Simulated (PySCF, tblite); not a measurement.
# C2H3P: metal-cation adducts, NMR shifts, part 2 of 4

tblite 0.8.0 and PySCF 2.14.0. Atoms count from 0. Earlier steps stand in the parts before.

### Step 8. Harmonic vibrations with GFN2-xTB

The job: settings as JSON, then the geometry in Å.

```
{"job": {"kind": "ir", "xc": "GFN2-xTB", "basis": "xTB"}, "charge": 1, "multiplicity": 1}
C      1.788431     0.153322     0.581941
C      0.737296    -0.083768     0.026173
P     -0.883261    -0.075336    -0.771547
H      2.698230     0.326048     1.091425
H     -1.334758     1.151729    -0.255217
H     -1.503291    -0.883079     0.207633
Al     0.513944    -1.926662    -1.519376
```

Log:

```text
mode    cm-1     km/mol
  1     116.5     10.31
  2     199.2     10.00
  3     237.9      4.59
  4     273.0     10.68
  5     335.4     16.41
  6     601.9      9.10
  7     673.5     26.08
  8     678.8     20.84
  9     773.9     36.71
 10     810.8      9.98
 11    1016.4     35.50
 12    2088.8     42.54
 13    2111.7     68.48
 14    2175.1     28.76
 15    3304.8     96.88
ZPE 92.098  H(298)-E 110.424  G(298)-E 14.702 kJ/mol  S 321.05 J/(mol K)
```

The strongest bands and the atoms that carry them (share of the mass-weighted mode):

| cm⁻¹ | km/mol | atoms |
| --- | --- | --- |
| 674 | 26.1 | H3 80 %, C0 15 % |
| 679 | 20.8 | H3 76 %, C0 15 % |
| 774 | 36.7 | H4 74 %, H5 11 % |
| 1016 | 35.5 | H4 48 %, H5 48 % |
| 2089 | 42.5 | H5 93 % |
| 2112 | 68.5 | C1 54 %, C0 36 % |
| 2175 | 28.8 | H4 93 % |
| 3305 | 96.9 | H3 87 %, C0 13 % |

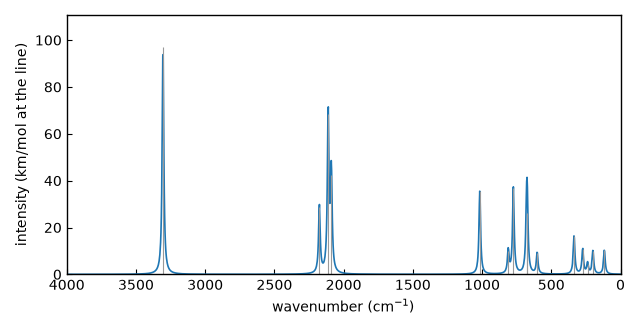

The infrared spectrum from these modes, unscaled. Lines are broadened to a width of 14 cm⁻¹ (Lorentzian).

### Step 9. Relaxing the molecule at PBE0-D3(BJ)/def2-SVP

This step treats C2H3AlP+, `C#CP.[Al+]`.

Settings changed since step 8:

```diff
@@ -1,2 +1,2 @@
-{"job": {"kind": "ir", "xc": "GFN2-xTB", "basis": "xTB"}, "charge": 1, "multiplicity": 1}
+{"job": {"xc": "PBE0", "basis": "def2-SVP", "d3": "d3bj", "grid": 1, "kind": "geom"}, "charge": 1, "multiplicity": 1}
 C      1.788431     0.153322     0.581941
```

Log:

```text
step   0  E = -660.86066846  max force = 0.022696
step   1  E = -660.87201880  max force = 0.011676
step   2  E = -660.87734794  max force = 0.003312
step   3  E = -660.87974705  max force = 0.003612
step   4  E = -660.88028763  max force = 0.006563
step   5  E = -660.88091199  max force = 0.005442
step   6  E = -660.88110441  max force = 0.009053
step   7  E = -660.88134411  max force = 0.002506
step   8  E = -660.88135617  max force = 0.001271
step   9  E = -660.88137120  max force = 0.000324
step  10  E = -660.88137484  max force = 0.000202
optimisation converged
```

It took 20 s on 1 thread of Arm Neoverse V1, shared host.

Along the way:

| step | energy from step 0 (eV) | largest force component (eV/Å) |
| --- | --- | --- |
| 0 | 0.0000 | 1.1671 |
| 1 | -0.3089 | 0.6004 |
| 2 | -0.4539 | 0.1703 |
| 3 | -0.5192 | 0.1857 |
| 4 | -0.5339 | 0.3375 |
| 5 | -0.5509 | 0.2798 |
| 6 | -0.5561 | 0.4655 |
| 7 | -0.5626 | 0.1289 |
| 8 | -0.5629 | 0.0654 |
| 9 | -0.5634 | 0.0167 |
| 10 | -0.5634 | 0.0104 |

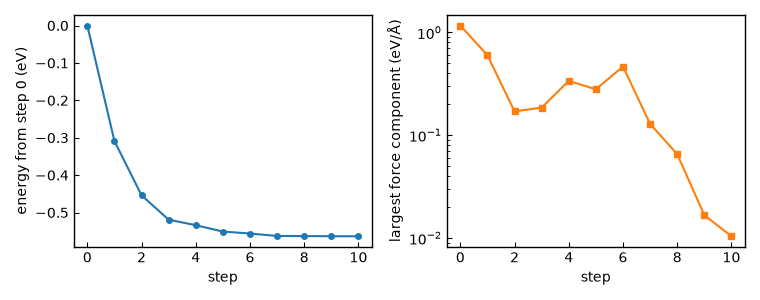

Energy and largest force along the relaxation.

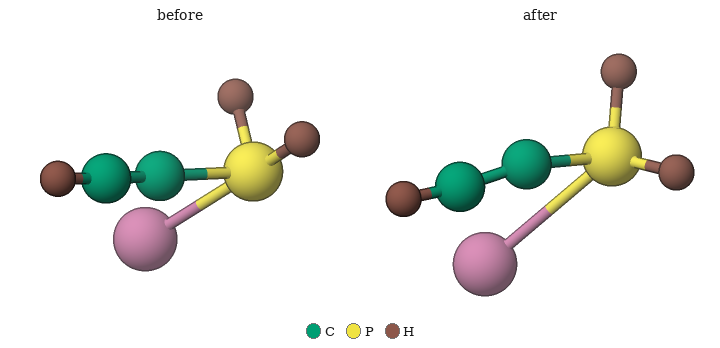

Before and after, at one scale.

Close pairs (by a distance rule), those that changed most:

| bond | before (Å) | after (Å) | change (Å) |
| --- | --- | --- | --- |
| P2–Al6 | 2.437 | 2.887 | +0.450 |
| C1–P2 | 1.806 | 1.757 | -0.049 |
| C0–H3 | 1.057 | 1.083 | +0.026 |
| C0–C1 | 1.212 | 1.228 | +0.015 |
| P2–H4 | 1.406 | 1.418 | +0.013 |
| P2–H5 | 1.413 | 1.418 | +0.006 |

The final coordinates are the input of the step that follows.

| at the end point | value |
| --- | --- |
| point group (found at 0.08 Å tolerance) | Cs |
| rotational constants (GHz, main isotopes) | 6.295, 3.633, 2.356 |

### Step 10. Harmonic vibrations (C2H3AlP+): PBE0-D3(BJ)/def2-SVP

The job: settings as JSON, then the geometry in Å.

```
{"job": {"xc": "PBE0", "basis": "def2-SVP", "d3": "d3bj", "grid": 2, "kind": "hessian"}, "charge": 1, "multiplicity": 1}
C      1.765707    -0.162493     0.465890
C      0.570781     0.036566     0.266929
P     -1.017095    -0.116100    -0.469329
H      2.797150    -0.195193     0.793475
H     -1.338598     1.229735    -0.780533
H     -1.849215    -0.368152     0.651291
Al     1.085875    -1.763025    -1.565868
```

Log:

```text
coarse grid: 7280 points
cycle   1  E = -660.7745813383  dE =  4.745e-01  |g| = 2.498e-01  |ddm| = 2.681e+00
cycle   2  E = -660.7785675117  dE = -3.986e-03  |g| = 2.391e-01  |ddm| = 8.658e-01
cycle   3  E = -660.7962038476  dE = -1.764e-02  |g| = 5.073e-02  |ddm| = 3.401e-01
cycle   4  E = -660.7971063925  dE = -9.025e-04  |g| = 1.217e-02  |ddm| = 9.942e-02
cycle   5  E = -660.7971442956  dE = -3.790e-05  |g| = 8.817e-03  |ddm| = 2.909e-02
cycle   6  E = -660.7971638556  dE = -1.956e-05  |g| = 2.525e-03  |ddm| = 9.684e-03
cycle   7  E = -660.7971655862  dE = -1.731e-06  |g| = 2.027e-04  |ddm| = 2.589e-03
final grid: 62352 points
cycle   8  E = -660.8813694819  dE = -7.039e-06  |g| = 3.840e-03  |ddm| = 1.685e-02
cycle   9  E = -660.8813651823  dE =  4.300e-06  |g| = 5.162e-03  |ddm| = 1.112e-02
cycle  10  E = -660.8813740307  dE = -8.848e-06  |g| = 9.016e-04  |ddm| = 7.300e-03
cycle  11  E = -660.8813742472  dE = -2.165e-07  |g| = 2.146e-04  |ddm| = 9.280e-04
cycle  12  E = -660.8813742601  dE = -1.294e-08  |g| = 3.357e-05  |ddm| = 3.152e-04
cycle  13  E = -660.8813742605  dE = -4.213e-10  |g| = 7.059e-06  |ddm| = 6.414e-05
cycle  14  E = -660.8813742606  dE = -1.614e-11  |g| = 1.684e-06  |ddm| = 1.832e-05
converged SCF energy = -660.8813742606

mode    cm-1
  1     107.8
  2     204.1
  3     249.5
  4     266.7
  5     332.1
  6     666.6
  7     743.4
  8     749.3
  9     770.0
 10     833.2
 11    1068.0
 12    2096.5
 13    2462.8
 14    2489.8
 15    3409.2
ZPE 98.386  H(298)-E 116.466  G(298)-E 20.914 kJ/mol  S 320.48 J/(mol K)
```

Run time: 45 s. Hardware: 1 thread of Arm Neoverse V1, shared host; peak memory 1.1 GiB.

Zero-point energy 98.39 kJ/mol (xTB gave 92.10).

### Step 11. Single point (C2H3AlP+): wB97X-D3(BJ)/def2-TZVP

Geometry: PBE0-D3(BJ)/def2-SVP.

Settings changed since step 10:

```diff
@@ -1,2 +1,2 @@
-{"job": {"xc": "PBE0", "basis": "def2-SVP", "d3": "d3bj", "grid": 2, "kind": "hessian"}, "charge": 1, "multiplicity": 1}
+{"job": {"kind": "sp", "xc": "wB97X", "basis": "def2-TZVP", "d3": "d3bj", "grid": 2}, "charge": 1, "multiplicity": 1}
 C      1.765707    -0.162493     0.465890
```

Log:

```text
coarse grid: 7280 points
cycle   1  E = -661.5512025605  dE =  5.068e-01  |g| = 2.960e-01  |ddm| = 2.151e+00
cycle   2  E = -661.5792616838  dE = -2.806e-02  |g| = 1.393e-01  |ddm| = 6.450e-01
cycle   3  E = -661.5829290240  dE = -3.667e-03  |g| = 4.563e-02  |ddm| = 1.992e-01
cycle   4  E = -661.5833979922  dE = -4.690e-04  |g| = 2.792e-02  |ddm| = 7.762e-02
cycle   5  E = -661.5835910768  dE = -1.931e-04  |g| = 5.634e-03  |ddm| = 2.581e-02
cycle   6  E = -661.5836028313  dE = -1.175e-05  |g| = 1.965e-03  |ddm| = 1.025e-02
cycle   7  E = -661.5836045975  dE = -1.766e-06  |g| = 4.828e-04  |ddm| = 3.268e-03
final grid: 62352 points
cycle   8  E = -661.5805813524  dE = -1.822e-05  |g| = 2.490e-03  |ddm| = 3.489e-02
cycle   9  E = -661.5805819002  dE = -5.478e-07  |g| = 1.350e-03  |ddm| = 2.815e-03
cycle  10  E = -661.5805821387  dE = -2.385e-07  |g| = 3.806e-04  |ddm| = 1.085e-03
cycle  11  E = -661.5805821740  dE = -3.531e-08  |g| = 1.716e-04  |ddm| = 3.058e-04
cycle  12  E = -661.5805821842  dE = -1.021e-08  |g| = 4.265e-05  |ddm| = 1.773e-04
cycle  13  E = -661.5805821857  dE = -1.526e-09  |g| = 1.850e-05  |ddm| = 8.863e-05
converged SCF energy = -661.5805821857
```

It took 4.4 s on 1 thread of Arm Neoverse V1, shared host; peak memory 0.61 GiB.

### Step 12. Geometry optimisation with GFN2-xTB

This step treats C2H3GaP+, `C#CP.[Ga+]`.

The job: settings as JSON, then the geometry in Å.

```
{"job": {"kind": "relax", "xc": "GFN2-xTB", "basis": "xTB"}, "charge": 1, "multiplicity": 1}
C      1.608700    -0.227000     0.320900
C      0.397800    -0.160600     0.034000
P     -1.265200    -0.236700    -0.469000
H      2.634800    -0.239600     0.556200
H     -1.485100     1.177200    -0.572800
H     -1.881800    -0.304600     0.818800
Ga     2.009700    -1.352400    -1.335600
```

Log:

```text
step      E/eV     max force
  0    -245.33875    3.354
  1    -245.47112    6.030
  2    -245.85026    1.884
  3    -246.07727    0.986
  4    -246.18332    0.918
  5    -246.25690    0.710
  6    -246.27917    0.448
  7    -246.29885    0.574
  8    -246.31322    0.646
  9    -246.33692    0.594
 10    -246.34601    0.290
 11    -246.34874    0.154
 12    -246.35064    0.186
 13    -246.35296    0.223
 14    -246.35732    0.325
 15    -246.36533    0.476
 16    -246.37862    0.564
 17    -246.39657    0.475
 18    -246.41598    0.585
 19    -246.43545    0.475
 20    -246.45781    0.590
 21    -246.48757    0.645
 22    -246.50638    1.665
 23    -246.51300    1.730
 24    -246.53304    0.385
 25    -246.54959    0.514
 26    -246.55971    0.247
 27    -246.56500    0.235
 28    -246.57050    0.336
 29    -246.57692    0.563
 30    -246.58244    0.593
 31    -246.58712    0.402
 32    -246.58961    0.205
 33    -246.59106    0.114
 34    -246.59204    0.090
 35    -246.59302    0.094
 36    -246.59447    0.117
 37    -246.59609    0.146
 38    -246.59725    0.108
 39    -246.59767    0.047
 40    -246.59774    0.019
 41    -246.59777    0.016
 42    -246.59779    0.022
 43    -246.59781    0.020
 44    -246.59782    0.019
 45    -246.59783    0.005
```

Relaxation path: (not every step is listed)

| step | energy from step 0 (eV) | largest force (eV/Å) |
| --- | --- | --- |
| 0 | 0.0000 | 3.3542 |
| 1 | -0.1324 | 6.0304 |
| 2 | -0.5115 | 1.8836 |
| 3 | -0.7385 | 0.9863 |
| 4 | -0.8446 | 0.9177 |
| 5 | -0.9181 | 0.7104 |
| 6 | -0.9404 | 0.4478 |
| 7 | -0.9601 | 0.5737 |
| 8 | -0.9745 | 0.6459 |
| 11 | -1.0100 | 0.1538 |
| 14 | -1.0186 | 0.3245 |
| 17 | -1.0578 | 0.4749 |
| 20 | -1.1191 | 0.5898 |
| 23 | -1.1743 | 1.7303 |
| 26 | -1.2210 | 0.2474 |
| 29 | -1.2382 | 0.5633 |
| 32 | -1.2509 | 0.2053 |
| 35 | -1.2543 | 0.0944 |
| 38 | -1.2585 | 0.1078 |
| 40 | -1.2590 | 0.0193 |
| 41 | -1.2590 | 0.0158 |
| 42 | -1.2590 | 0.0220 |
| 43 | -1.2591 | 0.0197 |
| 44 | -1.2591 | 0.0191 |
| 45 | -1.2591 | 0.0049 |

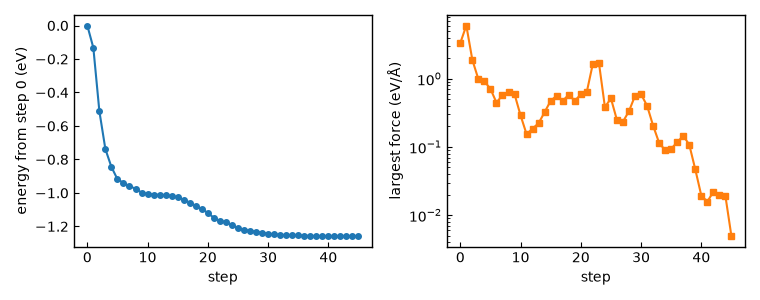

Energy and force, step by step.

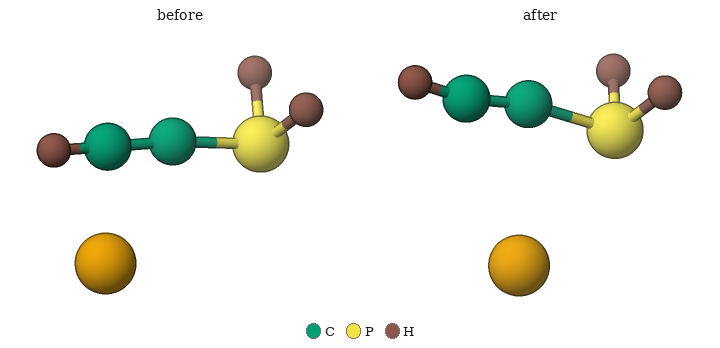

The geometry before (left) and after (right).

Close pairs (by a distance rule), those that changed most:

| bond | before (Å) | after (Å) | change (Å) |
| --- | --- | --- | --- |
| C0–Ga6 | 2.042 | 3.210 | +1.168 |
| P2–H4 | 1.435 | 1.395 | -0.039 |
| C1–P2 | 1.739 | 1.776 | +0.037 |
| C0–C1 | 1.246 | 1.209 | -0.037 |
| P2–H5 | 1.429 | 1.396 | -0.034 |
| C0–H3 | 1.053 | 1.056 | +0.004 |

The final coordinates are the input of the step that follows.

### Step 13. Vibrational analysis with GFN2-xTB

The job: settings as JSON, then the geometry in Å.

```
{"job": {"kind": "ir", "xc": "GFN2-xTB", "basis": "xTB"}, "charge": 1, "multiplicity": 1}
C      1.708002     0.033416     0.654537
C      0.575228    -0.018105     0.235329
P     -0.964424    -0.287621    -0.608573
H      2.618117     0.200233     1.164486
H     -1.350705     1.052421    -0.654299
H     -1.710454    -0.595249     0.530007
Ga     1.142965    -1.728673    -1.968922
```

Log:

```text
mode    cm-1     km/mol
  1      74.9      1.71
  2     121.0      7.01
  3     139.2     24.61
  4     235.3      3.11
  5     246.7      9.01
  6     648.2     11.61
  7     675.0     20.56
  8     682.0     25.06
  9     810.7     15.92
 10     822.7     20.35
 11    1059.7     35.60
 12    2148.4     12.89
 13    2268.1     10.70
 14    2306.4     35.96
 15    3309.4     57.27
ZPE 92.996  H(298)-E 112.615  G(298)-E 10.360 kJ/mol  S 342.96 J/(mol K)
```

Which atoms move in the most intense modes:

| cm⁻¹ | km/mol | atoms |
| --- | --- | --- |
| 139 | 24.6 | Ga6 43 %, P2 41 %, C1 10 % |
| 675 | 20.6 | H3 75 %, C0 15 % |
| 682 | 25.1 | H3 59 %, C0 20 %, P2 12 % |
| 811 | 15.9 | H4 42 %, H5 40 % |
| 823 | 20.4 | H5 41 %, H4 39 % |
| 1060 | 35.6 | H5 48 %, H4 48 % |
| 2306 | 36.0 | H4 50 %, H5 46 % |
| 3309 | 57.3 | H3 87 %, C0 13 % |

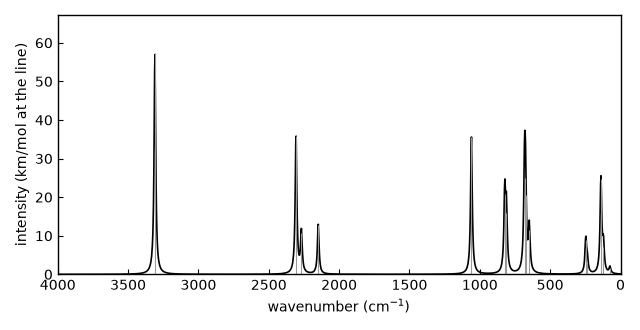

The infrared spectrum from these modes, unscaled. Lines are broadened to a width of 14 cm⁻¹ (Lorentzian).

### Step 14. Optimising the geometry at PBE0-D3(BJ)/def2-SVP

This step treats C2H3GaP+, `C#CP.[Ga+]`.

Settings changed since step 13:

```diff
@@ -1,2 +1,2 @@
-{"job": {"kind": "ir", "xc": "GFN2-xTB", "basis": "xTB"}, "charge": 1, "multiplicity": 1}
+{"job": {"xc": "PBE0", "basis": "def2-SVP", "d3": "d3bj", "grid": 1, "kind": "geom"}, "charge": 1, "multiplicity": 1}
 C      1.708002     0.033416     0.654537
```

Log:

```text
step   0  E = -2343.01728228  max force = 0.019807
step   1  E = -2343.02182304  max force = 0.004284
step   2  E = -2343.02223045  max force = 0.001888
step   3  E = -2343.02242391  max force = 0.001154
step   4  E = -2343.02247485  max force = 0.001108
step   5  E = -2343.02253816  max force = 0.000775
step   6  E = -2343.02255207  max force = 0.000320
optimisation converged
```

It took 22 s on 1 thread of Arm Neoverse V1, shared host.

Relaxation path:

| step | energy from step 0 (eV) | largest force component (eV/Å) |
| --- | --- | --- |
| 0 | 0.0000 | 1.0185 |
| 1 | -0.1236 | 0.2203 |
| 2 | -0.1346 | 0.0971 |
| 3 | -0.1399 | 0.0593 |
| 4 | -0.1413 | 0.0570 |
| 5 | -0.1430 | 0.0399 |
| 6 | -0.1434 | 0.0165 |

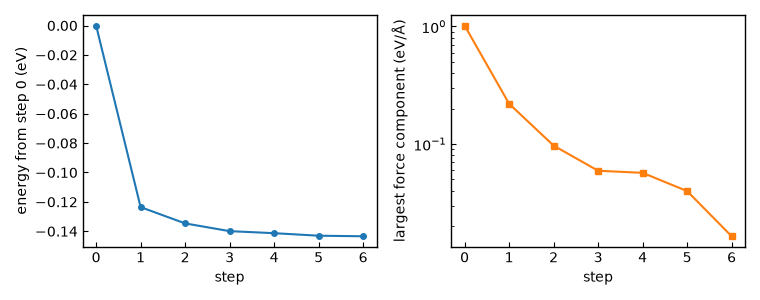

Energy and force, step by step.

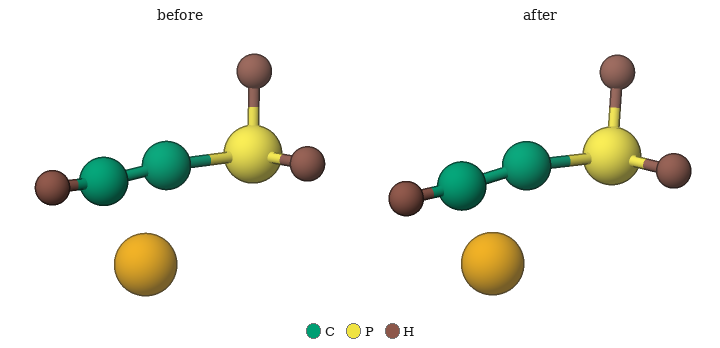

The geometry before (left) and after (right).

Close pairs (by a distance rule), those that changed most:

| bond | before (Å) | after (Å) | change (Å) |
| --- | --- | --- | --- |
| C0–H3 | 1.056 | 1.082 | +0.025 |
| P2–H4 | 1.395 | 1.419 | +0.024 |
| P2–H5 | 1.396 | 1.419 | +0.023 |
| C1–P2 | 1.776 | 1.760 | -0.016 |
| C0–C1 | 1.209 | 1.225 | +0.016 |

The final coordinates are the input of the step that follows.

| at the end point | value |
| --- | --- |
| point group (found at 0.08 Å tolerance) | Cs |
| rotational constants (GHz, main isotopes) | 5.476, 2.310, 1.650 |

(Part 2 of 4 ends here.)
